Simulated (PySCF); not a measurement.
**H11N3Si4 (SMILES [SiH3]N([SiH3])[SiH]1N[SiH2]N1): density, localisation and related maps**

```xyz
18

Si   -1.3597    1.6620    0.3087
N    -1.1001   -0.0600    0.3231
Si   -2.2424   -1.2238   -0.2680
Si    0.5093   -0.6469    0.5819
N     1.4567   -1.0009   -0.8284
Si    2.6768    0.2028   -0.5416
N     1.6905    0.6050    0.8239
H    -0.8531    2.2039    1.5719
H    -0.7119    2.3119   -0.8341
H    -2.8101    1.8472    0.2298
H    -2.0028   -1.5479   -1.6798
H    -2.0915   -2.4330    0.5431
H    -3.5751   -0.6477   -0.1059
H     0.5019   -1.7062    1.5887
H     1.3102   -1.6281   -1.5958
H     2.7548    1.2577   -1.5484
H     3.9698   -0.3819   -0.1958
H     1.8679    1.1923    1.6149
```

Geometry: GFN2-xTB.

These are results of CAM-B3LYP/def2-SVPD, SCF density, gas phase in PySCF 2.14.0, not measurements.

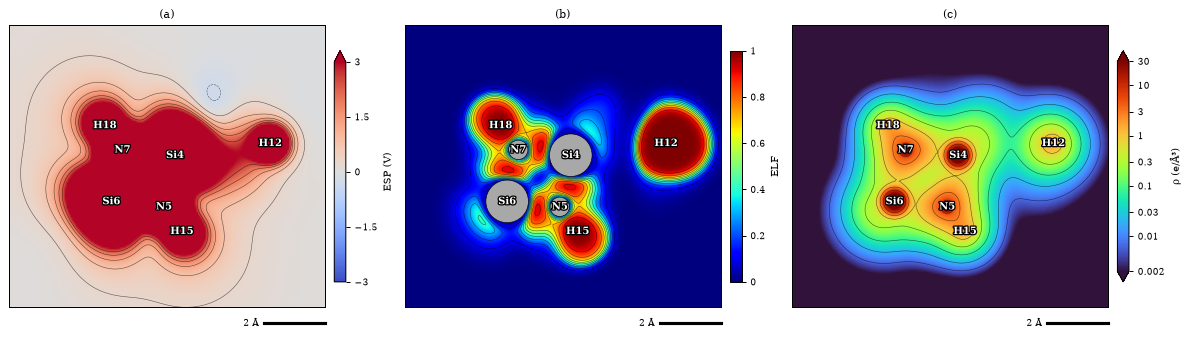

Figure 1. (a) molecular electrostatic potential; (b) electron localisation function; (c) total electron density on the plane of atoms N5, Si6 and N7. Grey discs cover the atomic cores in the ELF map.

Q: Interpret the plot.

A: The plane passes through Si, N and H nuclei.
Si–N (1.73 Å): ρ is about 1.1 e/Å³ halfway; the ELF peaks at about 0.90 between the atoms: a polar covalent bond.
N–H (1.00 Å): ρ at the midpoint is about 2.8 e/Å³; the ELF climbs to about 1 towards the hydrogen, as it does in any bond to H; a covalent bond by its length.
In this plane, outside the dense part of the molecule, the potential is most negative (−0.3 V) near N2, which lies off the plane.

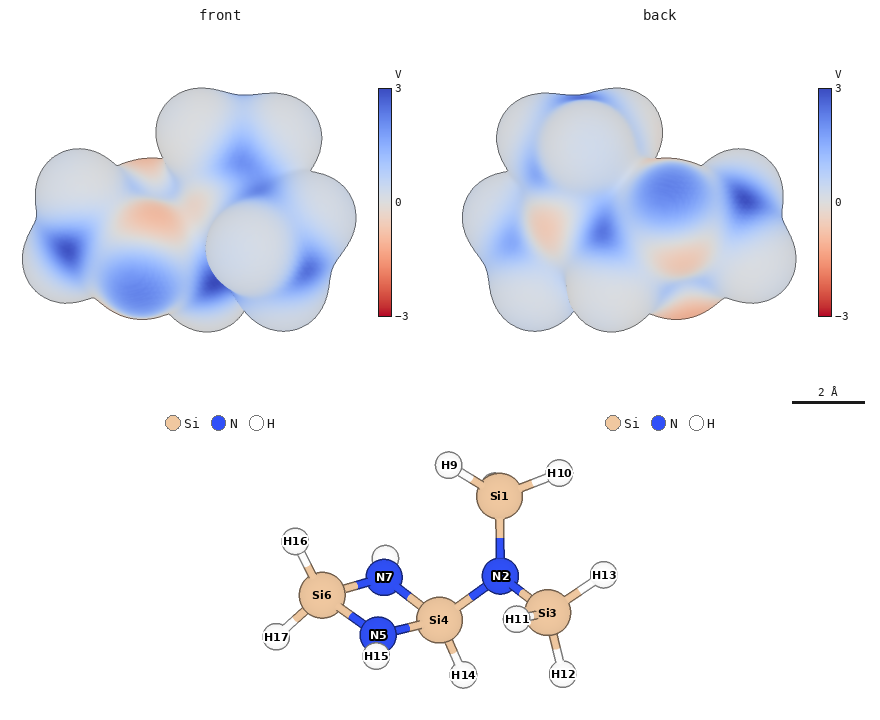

Figure 2. The electrostatic potential painted on the density surface at 0.004 e/bohr³, seen from the front and from behind; the colour scale runs from red (negative) to blue (positive). The bare structure is drawn below in the same view.

Q: Describe the electrostatic potential map.

A: The most negative region (about −0.9 V) lies over N5, the most positive (about +2.8 V) over Si3, Si4 and Si6.

Timing: a run of the TDDFT CAM-B3LYP/def2-SVPD calculation behind this (18 atoms in its input) took 87 s of wall time on one thread of Intel Xeon, with a peak memory of 1.1 GiB. The host was shared with other jobs, which can slow a run.
